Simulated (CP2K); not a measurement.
# A workflow on GeCNF3 (SMILES N#[C][Ge]([F])([F])[F])

Aim: a structure relaxation (singlet GeCNF3, PM3), then energy and gradient (doublet [GeCNF3]+, PM3), then a structure relaxation (doublet [GeCNF3]+, PM3) of CF3GeN. 

The results are computed with CP2K 2026.2.

3 further runs of the same task are left out: 2 that didn't finish, 1 set aside as unsound or not needed.

## Step 1: Starting point

GeCNF3: 6 atoms, total charge 0, spin state singlet. SMILES: `N#[C][Ge]([F])([F])[F]`. Geometry: a GFN2-xTB relaxation, a rough one for these elements and not checked as a minimum. The run starts from this shape.

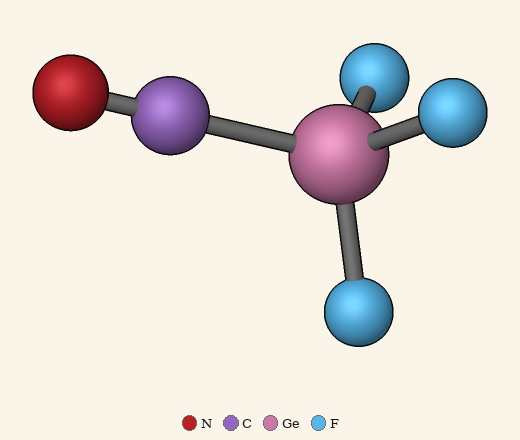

The structure, seen from a chosen angle (nitrogen red, carbon purple, germanium pink, fluorine blue).

## Step 2: A geometry optimisation at PM3 (run 1)

qs.inp reads:

```
&global
  project_name qs
  run_type GEO_OPT
  print_level LOW
&end
&force_eval
  method QUICKSTEP
  &dft
    charge 0
    multiplicity 1
    &qs
      method PM3
      eps_default 1.0E-10
      &se
        &coulomb
          cutoff [angstrom] 50
          rc_range [angstrom] 0
        &end
        &exchange
          cutoff [angstrom] 50
          rc_range [angstrom] 0
        &end
      &end
    &end
    ! isolated system
    &poisson
      periodic NONE
      poisson_solver ANALYTIC
    &end
    &scf
      scf_guess ATOMIC
      eps_scf 1.0E-06
      max_scf 100
      added_mos 2
      &diagonalization
        algorithm STANDARD
      &end
      &mixing
        method DIRECT_P_MIXING
        alpha 0.4
      &end
    &end
    &print
      &moments
        periodic F
        reference COM
        max_moment 1
      &end
      &mulliken OFF
      &end
      &hirshfeld OFF
      &end
    &end
  &end
  &subsys
    ! box in angstrom
    &cell
      abc [angstrom] 13.7 12.4 12.7
      periodic NONE
    &end
    &coord
      N      8.709160     5.375240     7.708240
      C      7.723750     5.718940     7.254330
      Ge     6.056390     6.298260     6.488090
      F      4.990840     5.003500     6.212510
      F      6.264790     7.072580     4.991760
      F      5.233210     7.396500     7.487890
    &end
  &end
&end
! ionic moves
&motion
  &geo_opt
    optimizer BFGS
    max_iter 100
    max_force 4.5E-04
    rms_force 3.0E-04
  &end
  ! extra output
  &print
    &trajectory
      &each
        geo_opt 1
      &end
    &end
    &forces ON
      &each
        geo_opt 1
      &end
    &end
    &restart OFF
    &end
    &restart_history OFF
    &end
  &end
&end
```

Command:

```bash
$ OMP_NUM_THREADS=1 cp2k.psmp -i qs.inp -o qs.out
```

The log of the run:

```text
CP2K| version string:                                       CP2K version 2026.2
[...]
 GLOBAL| Method name                                                        CP2K
[...]
 GLOBAL| Run type                                                        GEO_OPT
[...]
                             - Atoms:                                          6
[...]
                             - Spherical basis functions:                     24
[...]
 Number of electrons:                                                         34
[...]
     1 P_Mix/Diag. 0.40E+00    0.0     0.82642232       -57.4881689818 -5.75E+01
[...]
  *** SCF run converged in    16 steps ***
[...]
 ENERGY| Total FORCE_EVAL ( QS ) energy [hartree]            -62.171917294076778
[...]
 OPT| Step number                                                              0
[...]
 OPT| Total energy [hartree]                                      -62.1719172941
[...]
 OPT| Step number                                                              3
[...]
 OPT| Total energy [hartree]                                      -62.1744421520
[...]
 OPT| Step number                                                              4
[...]
 OPT| Total energy [hartree]                                      -62.1744442837
[...]
 ***                    GEOMETRY OPTIMIZATION COMPLETED                      ***
[...]
     8 DIIS/Diag.  0.19E-06    0.0     0.00000076       -62.1744442837 -4.24E-12
  *** SCF run converged in     8 steps ***
  Core-core repulsion energy [eV]:                           2252.79029924887709
  Core Hamiltonian energy [eV]:                             -2908.96697680112175
  Two-electron integral energy [eV]:                        -2071.35198383695433
  Electronic energy [eV]:                                   -3944.64296871959914
  Total energy [eV]:                                        -1691.85266947072205
  Atomic reference energy [eV]:                              1684.05996529162348
  Heat of formation [kcal/mol]:                              -179.70404169985912
[...]
 SE_DIPOLE| Moment [Debye]          0.81168594      -0.28458653       0.37544018
 SE_DIPOLE| Derivative [a.u.]       0.00000000       0.00000000       0.00000000
 ENERGY| Total FORCE_EVAL ( QS ) energy [hartree]            -62.174444283659170
[...]
```

Run time: 0.5 s. Hardware: 1 thread of Arm Neoverse N1, shared host; peak memory 0.14 GiB.

Step by step:

```
step  energy from the first frame kept (eV)  largest force (eV/Å)
   1                                 0.0000                0.6968
   2                                -0.0104                0.3247
   3                                -0.0114                0.0432
   4                                -0.0115                0.0078
   5                                -0.0115                0.0078
```

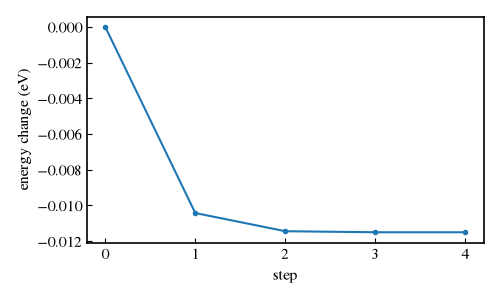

Energy along the run.

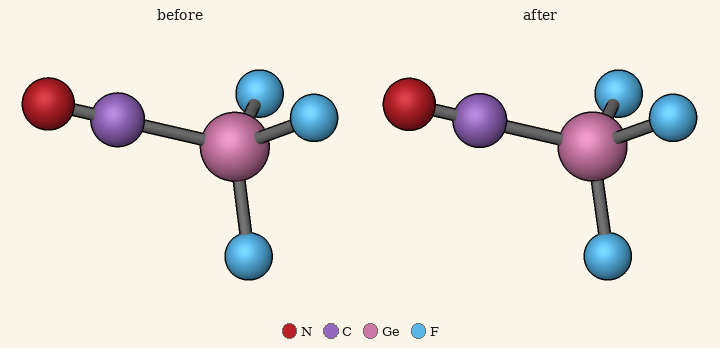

Before and after, at one scale.

After the run. Bond lengths: N1–C2 1.157 Å, C2–Ge3 1.851 Å, Ge3–F4 1.707 Å, Ge3–F5 1.707 Å, Ge3–F6 1.707 Å. Angles: N1–C2–Ge3 179.9°, C2–Ge3–F4 113.0°, C2–Ge3–F5 113.1°, C2–Ge3–F6 113.1°, F4–Ge3–F5 105.6°, F4–Ge3–F6 105.6°, F5–Ge3–F6 105.6°.

## Step 3: The doublet cation: energy and gradient at PM3 (run 2)

molecule.inp reads:

```
&GLOBAL
 PROJECT_NAME molecule
 RUN_TYPE ENERGY_FORCE
 PRINT_LEVEL MEDIUM
&END

&FORCE_EVAL
 METHOD QUICKSTEP
 &DFT
  CHARGE 1
  MULTIPLICITY 2
  SPIN_POLARIZED T
  &QS
   METHOD PM3
   EPS_DEFAULT 1.0E-10
   &SE
    &COULOMB
     CUTOFF [angstrom] 50
     RC_RANGE [angstrom] 0
    &END
    &EXCHANGE
     CUTOFF [angstrom] 50
     RC_RANGE [angstrom] 0
    &END
   &END
  &END
  &POISSON
   PERIODIC NONE
   POISSON_SOLVER ANALYTIC
  &END
  &SCF
   SCF_GUESS ATOMIC
   EPS_SCF 1.0E-06
   MAX_SCF 150
   ADDED_MOS 8
   &DIAGONALIZATION
    ALGORITHM STANDARD
   &END
   &MIXING
    METHOD DIRECT_P_MIXING
    ALPHA 0.4
   &END
  &END
  &PRINT
   &MOMENTS
    PERIODIC F
    REFERENCE COM
    MAX_MOMENT 1
   &END
   &MO ON
    ENERGIES T
    OCCUPATION_NUMBERS T
    NDIGITS 6
    &EACH
     QS_SCF 0
    &END
    ADD_LAST NUMERIC
   &END
   &HIRSHFELD OFF
   &END
  &END
 &END
 &SUBSYS
  &CELL
   ABC 13.7 12.4 12.7
   PERIODIC NONE
  &END
  &COORD
   N      8.696014     5.385260     7.701448
   C      7.694087     5.733826     7.240210
   Ge     6.090189     6.290130     6.503227
   F      5.003986     5.004814     6.219484
   F      6.279647     7.072672     4.998552
   F      5.246774     7.395186     7.493097
  &END
 &END
 &PRINT
  &FORCES ON
  &END
 &END
&END
```

Command:

```bash
$ OMP_NUM_THREADS=1 cp2k.psmp -i molecule.inp > molecule.out 2>&1
```

The log of the run:

```text
CP2K| version string:                                       CP2K version 2026.2
[...]
 GLOBAL| Method name                                                        CP2K
[...]
 GLOBAL| Run type                                                   ENERGY_FORCE
[...]
 *** WARNING in qs_environment.F:2210 :: More added MOs requested than     ***
 *** available. The full set of unoccupied MOs will be used. Use           ***
 *** 'ADDED_MOS -1' to always use all available MOs and to get rid of this ***
[...]
                             - Atoms:                                          6
[...]
                             - Spherical basis functions:                     24
[...]
 Number of electrons:                                                         17
[...]
     1 P_Mix/Diag. 0.40E+00    0.0     0.53856708       -56.9583327002 -5.70E+01
[...]
    25 DIIS/Diag.  0.15E-05    0.0     0.00000057       -61.6953966890 -3.71E-11
  *** SCF run converged in    25 steps ***
  Core-core repulsion energy [eV]:                           2252.79024803641596
  Core Hamiltonian energy [eV]:                             -2858.92922233751506
  Two-electron integral energy [eV]:                        -2145.35629437192028
  Electronic energy [eV]:                                   -3931.60736952347497
  Total energy [eV]:                                        -1678.81712148705924
  Atomic reference energy [eV]:                              1684.05996529162348
  Heat of formation [kcal/mol]:                               120.90285990943740
[...]
 SE_DIPOLE| Moment [Debye]         -6.57786000       2.30102263      -3.04039975
 SE_DIPOLE| Derivative [a.u.]       0.00000000       0.00000000       0.00000000
 ENERGY| Total FORCE_EVAL ( QS ) energy [hartree]            -61.695396689013862
 FORCES| Atomic forces [hartree/bohr]
 FORCES|   Atom     x               y               z               |f|
 FORCES|      1  1.61005630E-01 -5.59806628E-02  7.40912139E-02   1.85865961E-01
 FORCES|      2 -1.29782652E-01  4.49470195E-02 -5.95633046E-02   1.49704905E-01
 FORCES|      3 -5.26759789E-02  1.90154448E-02 -2.48694054E-02   6.12766939E-02
 FORCES|      4  9.44252240E-03  3.87883148E-03  3.35314794E-03   1.07447738E-02
 FORCES|      5  3.52419122E-03 -5.32048803E-03  9.38379793E-03   1.13482677E-02
 FORCES|      6  8.48628727E-03 -6.54014485E-03 -2.39544972E-03   1.09785585E-02
 FORCES| Sum    -1.66533454E-16  3.05311332E-16  1.66533454E-16
 FORCES| Total atomic force                                       3.85592780E-16
[...]
```

Wall time 0.46 s (1 thread of Arm Neoverse N1, shared host); peak memory 0.14 GiB.

## Step 4: The doublet cation: a structure relaxation at PM3 (run 3)

molecule.inp reads:

```
&GLOBAL
   PROJECT_NAME molecule
   RUN_TYPE GEO_OPT
   PRINT_LEVEL LOW
&END GLOBAL

&FORCE_EVAL
   METHOD Quickstep
   &DFT
      CHARGE 1
      MULTIPLICITY 2
      SPIN_POLARIZED T
      &QS
         METHOD PM3
         EPS_DEFAULT 1.0E-10
         &SE
            &COULOMB
               CUTOFF [angstrom] 50
               RC_RANGE [angstrom] 0
            &END COULOMB
            &EXCHANGE
               CUTOFF [angstrom] 50
               RC_RANGE [angstrom] 0
            &END EXCHANGE
         &END SE
      &END QS
      &POISSON
         PERIODIC NONE
         POISSON_SOLVER ANALYTIC
      &END POISSON
      &SCF
         SCF_GUESS ATOMIC
         EPS_SCF 1.0E-06
         MAX_SCF 150
         ADDED_MOS 8
         &DIAGONALIZATION
            ALGORITHM STANDARD
         &END DIAGONALIZATION
         &MIXING
            METHOD DIRECT_P_MIXING
            ALPHA 0.4
         &END MIXING
      &END SCF
      &PRINT
         &MOMENTS
            PERIODIC F
            REFERENCE COM
            MAX_MOMENT 1
         &END MOMENTS
         &MULLIKEN OFF
         &END MULLIKEN
         &HIRSHFELD OFF
         &END HIRSHFELD
      &END PRINT
   &END DFT
   &SUBSYS
      &CELL
         ABC [angstrom] 13.7 12.4 12.7
         PERIODIC NONE
      &END CELL
      &COORD
         N      8.696014     5.385260     7.701448
         C      7.694087     5.733826     7.240210
         Ge     6.090189     6.290130     6.503227
         F      5.003986     5.004814     6.219484
         F      6.279647     7.072672     4.998552
         F      5.246774     7.395186     7.493097
      &END COORD
   &END SUBSYS
&END FORCE_EVAL

&MOTION
   &GEO_OPT
      OPTIMIZER BFGS
      MAX_ITER 100
      MAX_FORCE 4.5E-04
      RMS_FORCE 3.0E-04
   &END GEO_OPT
   &PRINT
      &TRAJECTORY
         &EACH
            GEO_OPT 1
         &END EACH
      &END TRAJECTORY
      &FORCES ON
         &EACH
            GEO_OPT 1
         &END EACH
      &END FORCES
      &RESTART OFF
      &END RESTART
      &RESTART_HISTORY OFF
      &END RESTART_HISTORY
   &END PRINT
&END MOTION
```

Command:

```bash
$ OMP_NUM_THREADS=1 cp2k.psmp -i molecule.inp -o molecule.out
```

The log of the run:

```text
CP2K| version string:                                       CP2K version 2026.2
 CP2K| Input file name                                              molecule.inp

[... 92 lines left out ...]
  Step     Update method      Time    Convergence         Total energy    Change
[... 41 lines left out ...]
 SE_DIPOLE| Moment [Debye]         -6.57786000       2.30102263      -3.04039975
[... 79 lines left out ...]
  Heat of formation [kcal/mol]:                               109.84693989127217
[... 21 lines left out ...]
 OPT| Convergence limit for maximum step size                       0.0030000000
[... 11 lines left out ...]
 OPT| Convergence limit for RMS gradient                            0.0003000000
[... 67 lines left out ...]
 *  \___/     SCF run NOT converged. To continue the calculation regardless,   *
 *    |             please set the keyword IGNORE_CONVERGENCE_FAILURE.         *
[... 5 lines left out ...]
 ===== Routine Calling Stack =====

            7 scf_env_do_scf
            6 qs_energies
            5 qs_forces
            4 cp_eval_at
            3 geoopt_bfgs
            2 cp_geo_opt
            1 CP2K

Program received signal SIGABRT: Process abort signal.

Backtrace for this error:
#0  0x4b527bc9f957 in ???
#1  0x4b529c554cac in __pthread_kill_implementation
#2  0x4b529c4fbfb7 in raise
#3  0x4b529c4e5d37 in abort
#4  0x4b527c372d83 in ???
#5  0x4b527c374297 in ???
#6  0x4b527d2499ab in ???
#7  0x4b527d253c7b in ???
#8  0x4b527d0c555b in ???
#9  0x4b527bf54d13 in ???
#10  0x4b527bd4a0cf in ???
#11  0x4b527d81f98b in ???
#12  0x4b527e4e2a7b in ???
#13  0x4b527d81ed83 in ???
#14  0x4b527c626f57 in ???
#15  0x4b527c629d0b in ???
#16  0x4b527bd40db3 in ???
#17  0x4b527bd3ef13 in ???
#18  0x4b529c4e6573 in __libc_start_call_main
#19  0x4b529c4e6657 in __libc_start_main_impl
#20  0x4b527bd3f06f in ???
#21  0xffffffffffffffff in ???
```

It took 0.97 s on 1 thread of Arm Neoverse N1, shared host; peak memory 0.14 GiB.

No converged result was reached.

## Step 5: Outcome

| quantity | value |
| --- | --- |
| run 1, PM3: total energy at the end | -62.17444 Eh |
| run 1, PM3: dipole moment | 0.94 D |
| run 1, PM3: heat of formation | -179.7 kcal/mol |
| doublet cation, run 2: total energy | -61.69540 Eh |
| doublet cation, run 2: HOMO energy (highest over α and β) | -19.69 eV |
| doublet cation, run 2: LUMO energy (lowest over α and β) | -12.68 eV |
| doublet cation, run 2: heat of formation at this unrelaxed shape | 120.9 kcal/mol |
| doublet cation, run 2: largest force on an atom | 9.558 eV/Å |
| doublet cation, run 3 | no result (not converged) |

**Reading.** The optimisation (run 1, PM3) took 4 steps. 1 of the 3 runs did not end normally.
